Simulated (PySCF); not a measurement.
The calculation's input:

```
{"job": {"kind": "nmr", "xc": "PBE0", "basis": "pcSseg-1"}, "charge": 0, "multiplicity": 1}
C     -2.822434     1.640078     1.010094
O     -2.126547     0.612630     0.361304
C     -1.395219    -0.216896     1.247628
Si    -0.525120    -1.517619     0.142050
N     -1.601430    -2.373537    -0.904198
C      0.722856    -0.613409    -0.963442
Si     2.206908     0.184242    -0.081885
Si     3.663636     1.082181    -1.635163
H     -3.366172     2.191630     0.244536
H     -2.134251     2.319210     1.530663
H     -3.533063     1.235822     1.743781
H     -2.080201    -0.678798     1.973098
H     -0.683505     0.386352     1.825822
H      0.074830    -2.540060     1.007827
H     -2.305792    -2.960728    -0.485269
H     -2.018006    -1.849014    -1.658497
H      1.091153    -1.317206    -1.709416
H      0.193051     0.164480    -1.514518
H      1.708251     1.205939     0.854460
H      2.846793    -0.838218     0.763045
H      3.047519     2.109097    -2.484023
H      4.833750     1.724561    -1.027708
H      4.198239     0.076247    -2.560158
```

Launched as:

```sh
OMP_NUM_THREADS=1 python probes_run.py task.json out
```

Geometry: GFN2-xTB.

Theory: PySCF, PBE0/pcSseg-1, SCF density, gas phase, non-relativistic.

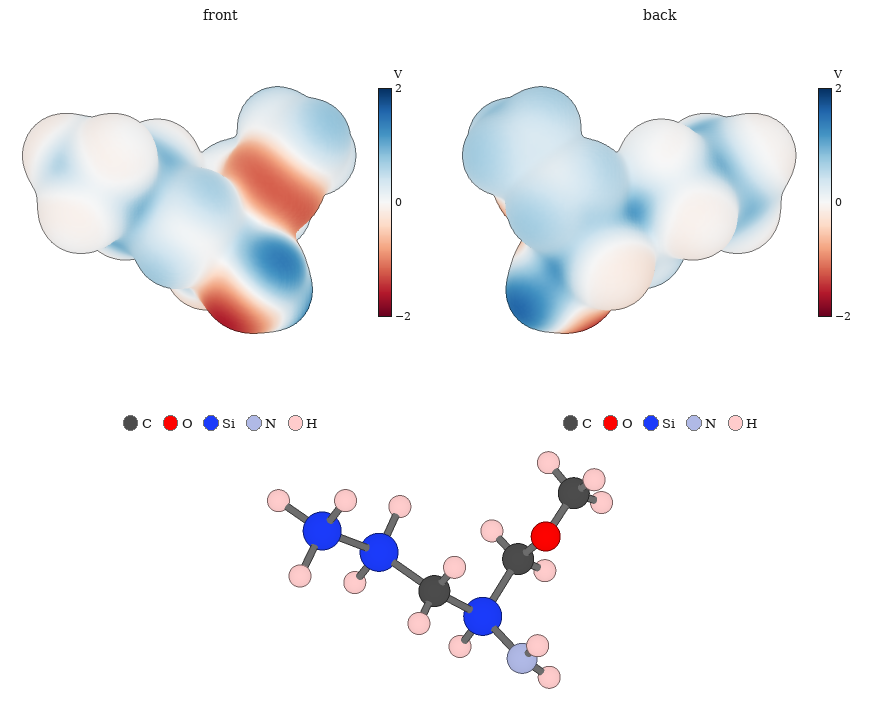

C$_{3}$H$_{15}$NOSi$_{3}$. The molecular electrostatic potential painted on the density surface at 0.002 e/bohr³, seen from the front and from behind; the colour scale runs from red (negative) to blue (positive). The bare structure is drawn below in the same view.

### Where is the surface potential most negative and most positive?

The most negative region (about −1.5 V) lies over N5, the most positive (about +1.4 V) over H15. N5 is a likely acceptor of a hydrogen bond.

Cost: the PBE0/pcSseg-1 NMR shielding run behind this (23 atoms in its input) took 2.9 min (wall time) on one thread of Intel Xeon at 2.5 GHz, with a peak memory of 1.1 GiB. The host was shared with other jobs, which can slow a run.
